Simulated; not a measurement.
# Simulated STM of Au(100)-p(2x2)-Co, hollow site, part 4 of 4

Wanted: filled- and empty-state images of Au(100)-p(2x2)-Co, hollow site.

Plane-wave DFT, PBE, built-in PAW (the session's first sound run).

So far, work function, upper face (eV): step 2 (relaxing the slab) 4.19; step 3 (images and spectra) 4.18.

## 5. Varying the input

Level of this step: plane-wave DFT, PBE, built-in PAW; Tersoff-Hamann images.

Another changed input: it repeats the earlier run that gave the images with scf.occupations.width from 0.05 removed and scf.occupations.method from fermi_dirac to tetrahedron_uncorrected; its output block differs too.

The input, input.yaml:

```yaml
crystal:
  lattice:
    - [5.7699913345, 0.0, 0.0]
    - [0.0, 5.7699913345, 0.0]
    - [0.0, 0.0, 24.8455074616]
  atoms:
    - { symbol: Au, position: [0.25, 0.25, 0.3421141634] }
    - { symbol: Au, position: [0.25, 0.75, 0.3421141634] }
    - { symbol: Au, position: [0.75, 0.25, 0.3421141634] }
    - { symbol: Au, position: [0.75, 0.75, 0.3421141634] }
    - { symbol: Au, position: [0.0, 0.0, 0.4242215626] }
    - { symbol: Au, position: [0.0, 0.5, 0.4242215626] }
    - { symbol: Au, position: [0.5, 0.0, 0.4242215626] }
    - { symbol: Au, position: [0.5, 0.5, 0.4242215626] }
    - { symbol: Au, position: [0.25, 0.25, 0.5101381399] }
    - { symbol: Au, position: [0.25, 0.75, 0.5103261482] }
    - { symbol: Au, position: [0.75, 0.25, 0.5103261482] }
    - { symbol: Au, position: [0.75, 0.75, 0.5114300941] }
    - { symbol: Au, position: [-0.0066487556, -0.0066487556, 0.5981324817] }
    - { symbol: Au, position: [-0.0066487556, 0.5066487556, 0.5981324817] }
    - { symbol: Au, position: [0.5066487556, -0.0066487556, 0.5981324817] }
    - { symbol: Au, position: [0.5066487556, 0.5066487556, 0.5981324817] }
    - { symbol: Co, position: [0.25, 0.25, 0.6552060996], spin: 2.0 }
magnetization:
  spin_polarized: true
kpoints:
  mp_grid: { grid: [10, 10, 1] }
hamiltonian:
  xc: pbe
scf:
  occupations: { method: tetrahedron_uncorrected }
  convergence: { dr2_threshold: 1.0e-09 }
  n_extra_bands: 33
efield:
  axis: 3
  dipole_correction: true
  ramp_position: 0.97
  ramp_width: 0.06
output:
  band_densities: [{ e_range: [-0.4, 0] }, { e_range: [0, 0.4] }]
  write_potential: true
  write_density: true
  volumetric_format: npy
```

Run with:

```sh
dft run input.yaml --threads 4 --pin off --max-ram 12288MiB --backend cpu --events-out ev --progress --plain --runs-dir out
```

Numbers of over 12 decimals in the logs are rounded to 6 here.

The log of the run:

```text
[...]
Crystal: 17 atoms, lattice volume = 827.177 Å³
Basis set: ecut = 420 eV, 16279 PW (Γ)
Bands: 194, of which v1, the nominal top of the filled ones, is band 161 counted from 1 (160 counted from 0)
Symmetry: 8 space group operations
k-points: 21 of 100
[...]
Starting moments: Σ|m| = 2 μB on 1 of 17 sites
[...]
SCF iter   1: F=—  HF=-215520.442116 eV  |F-HF|=—  |Δ(HF+E_count)|=         —  Δρ=7.54e-2 (↑2.73e-2 ↓7.54e-2)  dr2=1.24e2  dr2_m=5.91e0  M=0.149 μB ∫|m|=0.242 μB  β_m=0.30  ethr=3.10e-3  p=-0.000 e·Å  D=-1.97e-6 V/Å  ΔV_dip=0.00 eV  dr2_dipole=1.45e1  V_vac-E_F(+/−)=4.73/4.73 eV  ⟨swp⟩=7.3  Hψ=32647  notcnv=0  defer=328
[...]
SCF iter  11: F=—  HF=-215509.899332 eV  |F-HF|=—  |Δ(HF+E_count)|=   6.41e-2  Δρ=3.48e-3 (↑2.04e-3 ↓3.48e-3)  dr2=2.75e-2  dr2_m=5.74e-2  M=2.186 μB ∫|m|=2.535 μB  β_m=1.20  ethr=1.14e-4  p=0.164 e·Å  D=3.59e-2 V/Å  ΔV_dip=-0.89 eV  dr2_dipole=5.53e-3  V_vac-E_F(+/−)=4.19/5.08 eV  ⟨swp⟩=1.9  Hψ=11782  notcnv=0  defer=1101
[...]
spin-set hold released at iteration 11 (site moments contracting): the magnetisation degrees of freedom join the quasi-Newton model from the next iteration; the mixer history was flushed
SCF iter  12: F=—  HF=-215510.101660 eV  |F-HF|=—  |Δ(HF+E_count)|=   2.02e-1  Δρ=1.90e-2 (↑1.17e-3 ↓1.90e-2)  dr2=7.21e0  dr2_m=6.49e-1  M=2.734 μB ∫|m|=3.080 μB  β_m=1.20  ethr=8.55e-6  p=0.097 e·Å  D=2.11e-2 V/Å  ΔV_dip=-0.52 eV  dr2_dipole=2.06e0  V_vac-E_F(+/−)=4.30/4.82 eV  ⟨swp⟩=4.3  Hψ=14728  notcnv=0  defer=1109  κ⁻¹=1.0e0(r=1)
[...]
SCF iter  36: F=-215509.971790 eV  HF=-215509.971790 eV  |F-HF|=1.22e-9  |Δ(HF+E_count)|=  6.69e-10  Δρ=1.79e-8 (↑1.07e-8 ↓1.79e-8)  dr2=3.52e-12  dr2_m=2.65e-13  M=2.284 μB ∫|m|=2.621 μB  ethr=1.00e-12  p=0.162 e·Å  D=3.55e-2 V/Å  ΔV_dip=-0.88 eV  dr2_dipole=2.30e-13  V_vac-E_F(+/−)=4.18/5.06 eV  ⟨swp⟩=1.1  Hψ=15363  notcnv=0
SCF 1 converged in 36 iterations: F = -215509.971790 eV  dr2 = 3.52e-12
[...]
SCF iter   8: F=-215510.170211 eV  HF=-215510.170272 eV  |F-HF|=6.11e-5  |Δ(HF+E_count)|=   2.43e-5  Δρ=8.49e-5 (↑1.76e-5 ↓8.49e-5)  dr2=6.48e-5  dr2_m=1.01e-5  M=2.198 μB ∫|m|=2.549 μB  ethr=3.12e-8  p=0.163 e·Å  D=3.57e-2 V/Å  ΔV_dip=-0.89 eV  dr2_dipole=7.03e-6  V_vac-E_F(+/−)=4.20/5.09 eV  ⟨swp⟩=1.2  Hψ=16980  notcnv=0
SCF 2 converged in 8 iterations: F = -215510.170211 eV  dr2 = 6.48e-5
Symmetry: 4 space group operations
k-points: 36 of 100
[...]
SCF iter  15: F=-215510.170276 eV  HF=-215510.170276 eV  |F-HF|=4.66e-10  |Δ(HF+E_count)|=  2.33e-10  Δρ=4.68e-8 (↑3.31e-8 ↓4.68e-8)  dr2=4.68e-11  dr2_m=2.93e-12  M=2.200 μB ∫|m|=2.551 μB  ethr=1.00e-12  p=0.163 e·Å  D=3.57e-2 V/Å  ΔV_dip=-0.89 eV  dr2_dipole=1.19e-12  V_vac-E_F(+/−)=4.20/5.09 eV  ⟨swp⟩=2.0  Hψ=25326  notcnv=0
SCF 3 converged in 15 iterations: F = -215510.170276 eV  dr2 = 4.68e-11
[...]
this state was not tested for a lower state beside it, because the mixer in use, unlike msr1, does not test its closes by its own steps (another_mixer; see scf.mixing.algorithm and scf.lower_state_search)
SCF converged after 36 iterations
an eigenvalue changed by more than its tolerance at an iteration that met the thresholds in force, so the SCF went on 2 times: the last check found none over its tolerance
Magnetization: 2.2841 μB (161.6421 up, 159.3579 down)
Absolute magnetization: 2.6280 μB (∫|ρ↑−ρ↓|, with the PAW one-centre terms)
[...]
Per-site moments (μB) at R_I (Å): [(0.00561943, 1.190061), (-0.00188845, 1.190061), (-0.00188845, 1.190061), (0.00544248, 1.190061), (0.00290195, 1.190061), (0.00290195, 1.190061), (0.00290195, 1.190061), (0.00290195, 1.190061), (-0.000497133, 1.190062), (-0.00926244, 1.190062), (-0.00926244, 1.190062), (-0.00110271, 1.190114), (0.029154, 1.043282), (0.029154, 1.043282), (0.029154, 1.043282), (0.029154, 1.043282), (2.064783, 1.043282)]
Free energy (F): -215509.971790 eV
[...]
Internal energy: -215509.971641 eV  (E = F + TS)
E sigma→0 (E₀):  -215509.971790 eV
Entropy (-TS):   -0.000149 eV (-0.009 meV/atom)
Fermi energy:    3.969660 eV
Dipole field:    D = 0.035547 V/Å  (p = 0.162493 e·Å, saw-weighted, corrected)
Work function:   Φ+ = 4.1774 eV   Φ− = 5.0605 eV
[...]
--- Band table (eV; the first three rows and the last of 42) ---
  k-point 0 ↑: bands = [... 157 lower, 3.7735, 3.7939, 3.7939, 3.8902, 3.9535, 4.1821, 4.1821, 4.2855, ... 29 higher]
  k-point 1 ↑: bands = [... 157 lower, 3.1273, 3.2047, 3.8955, 3.9716, 4.0487, 4.2809, 4.4025, 4.8477, ... 29 higher]
  k-point 2 ↑: bands = [... 157 lower, 2.6574, 3.1729, 3.8209, 4.0830, 4.1547, 4.4386, 4.5898, 5.2011, ... 29 higher]
  k-point 20 ↓: bands = [... 157 lower, 3.5441, 3.7061, 3.7164, 3.7164, 4.1711, 4.2127, 4.3846, 4.3846, ... 29 higher]
--- Band densities, each state counted as filled ---
  window                                       electrons  max residual (eV)  cut levels
  e_range: [-0.4, 0]                 1.040000 + 1.610000             7.5e-7           0
  e_range: [0, 0.4]                  1.120000 + 2.630000             4.1e-7           0
```

Wall time 29 min (4 threads of Arm Neoverse V1, shared host); peak memory 7.7 GiB.

This step gave:

```
total moment                   : 2.284 μB
work function, upper face      : 4.177 eV
work function, lower face      : 5.061 eV
dipole along the normal        : 0.1625 e·Å
decay constant at -0.4 V       : 1.122 Å⁻¹
step between the vacuum levels : -0.8832 eV
```

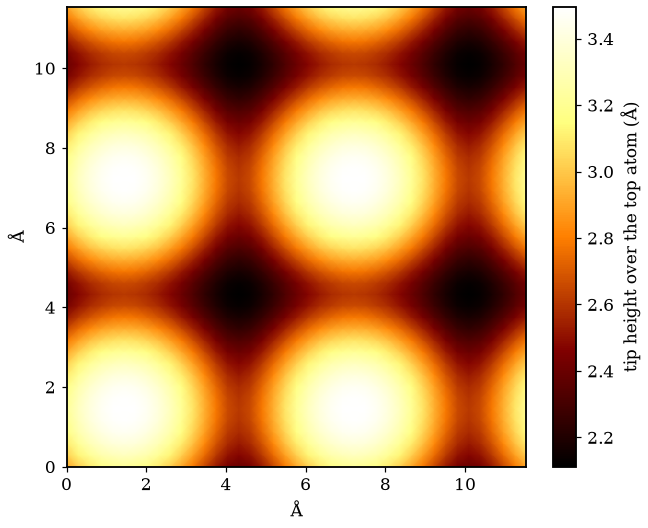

Tip height over the top atom over a1 and a2. Constant current at the density 3.607e-05 e/Å^3, sample bias -0.4 V. The cell is repeated, with its origin at the lower left corner.

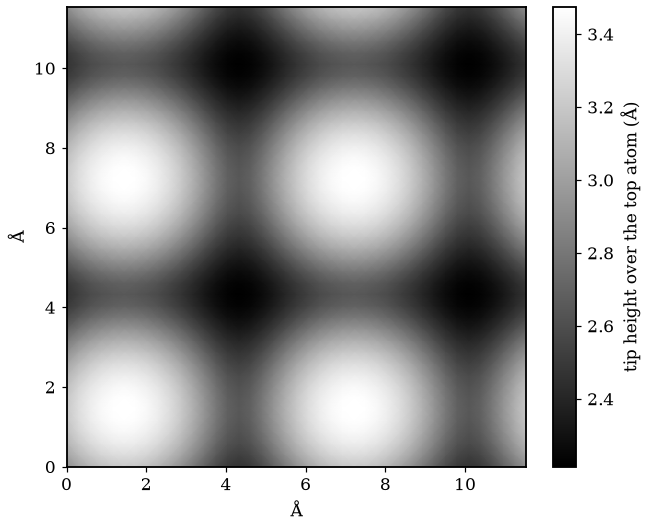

Tip height over the top atom over a1 and a2. Constant current at the density 3.608e-05 e/Å^3, sample bias -0.4 V, tip polarisation 0.4 along the up spin. The cell is repeated, with its origin at the lower left corner.

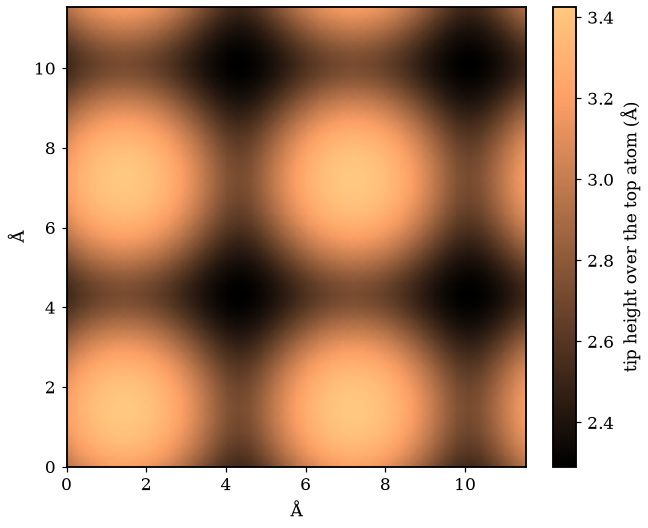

Tip height over the top atom over a1 and a2. Constant current at the density 5.607e-05 e/Å^3, sample bias +0.4 V. The cell is repeated, with its origin at the lower left corner.

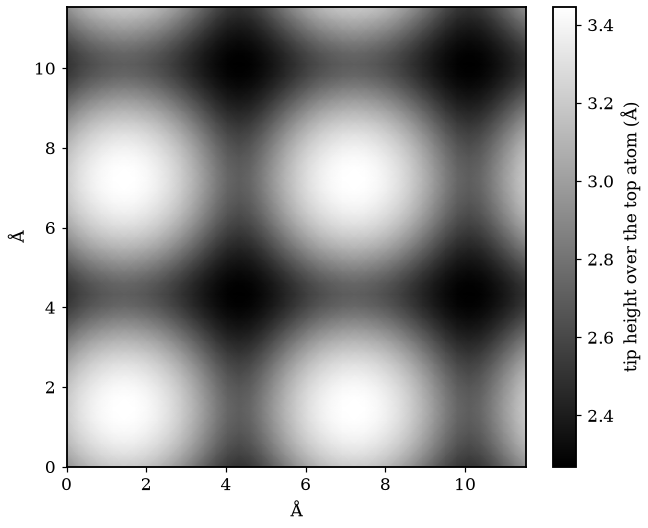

Tip height over the top atom over a1 and a2. Constant current at the density 5.185e-05 e/Å^3, sample bias +0.4 V, tip polarisation 0.4 along the up spin. The cell is repeated, with its origin at the lower left corner.

```
                                                   quantity  this run  earlier run  difference
                             work function, upper face (eV)     4.177        4.181     -0.0036
                             work function, lower face (eV)     5.061        5.077      -0.016
                              dipole along the normal (e·Å)    0.1625       0.1648     -0.0023
                                          total moment (μB)     2.284        2.238       0.046
                             decay constant at -0.4 V (Å⁻¹)     1.122        1.121      8.2e-4
               corrugation at -0.4 V, setpoint from 3 Å (Å)     1.396        1.386      0.0097
corrugation at -0.4 V, setpoint from 3 Å, polarised tip (Å)     1.272        1.265      0.0064
                             decay constant at +0.4 V (Å⁻¹)     1.093        1.093      4.5e-4
               corrugation at +0.4 V, setpoint from 3 Å (Å)     1.144        1.145     -7.4e-4
```

What moves beyond 0.01 in its unit (for the dipole 0.5 % and 5e-5 e·Å, for corrugations under 0.1 Å a tenth of their size): dipole along the normal (-0.00228 e·Å), total moment (+0.0459 μB) and work function, lower face (-0.016 eV).

## 6. Results

- work function: 4.18 eV
- filled states, sample bias -0.05 V, setpoint the mean density at 3 Å: corrugation 0.68 Å, highest over Co
- filled states, sample bias -0.05 V, setpoint the mean density at 4.5 Å: corrugation 0.33 Å, highest over Co
- filled states, sample bias -0.4 V, setpoint the mean density at 3 Å: corrugation 1.4 Å, highest over Co
- filled states, sample bias -0.4 V, setpoint the mean density at 4.5 Å: corrugation 0.84 Å, highest over Co
- filled states, sample bias -1.2 V, setpoint the mean density at 3 Å: corrugation 1.5 Å, highest over Co
- filled states, sample bias -1.2 V, setpoint the mean density at 4.5 Å: corrugation 0.96 Å, highest over Co
- empty states, sample bias +0.05 V, setpoint the mean density at 3 Å: corrugation 1.2 Å, highest over Co
- empty states, sample bias +0.05 V, setpoint the mean density at 4.5 Å: corrugation 0.76 Å, highest over Co
- empty states, sample bias +0.4 V, setpoint the mean density at 3 Å: corrugation 1.1 Å, highest over Co
- empty states, sample bias +0.4 V, setpoint the mean density at 4.5 Å: corrugation 0.71 Å, highest over Co
- empty states, sample bias +1.2 V, setpoint the mean density at 3 Å: corrugation 1.3 Å, highest over Co
- empty states, sample bias +1.2 V, setpoint the mean density at 4.5 Å: corrugation 0.82 Å, highest over Co

The bright spots lie over Co in the filled states and over Co in the empty states, with corrugations from 0.33 to 1.5 Å. Between 3 and 5 Å the density falls as exp(−2κz) with κ from 1.03 to 1.17 Å⁻¹, so the current drops by a factor of 7.8 to 10 per ångström. A spin-polarised tip changes the corrugation; over all biases run the largest change is from 0.68 to 0.51 Å. Windows of 0.1 eV or less hold few states of the mesh, so their images are sensitive to sampling. The Tersoff-Hamann model takes an s-wave tip and leaves out forces between tip and sample. The in-plane cell was held at the value typed in, not relaxed. The magnetic order is the one reached from the typed start; other orders were not compared. Spin-orbit coupling is left out, which matters for the bands of elements this heavy.

[Logs are printed without paths, hosts, clocks, repeated set-up lines and the standing remarks that a program may print on its own settings, such as how far it seeks lower states.]

[Hosts, paths, dates, database ids (printed as entryN), source tags and the programs' standing remarks are cut or masked in the printed files.]
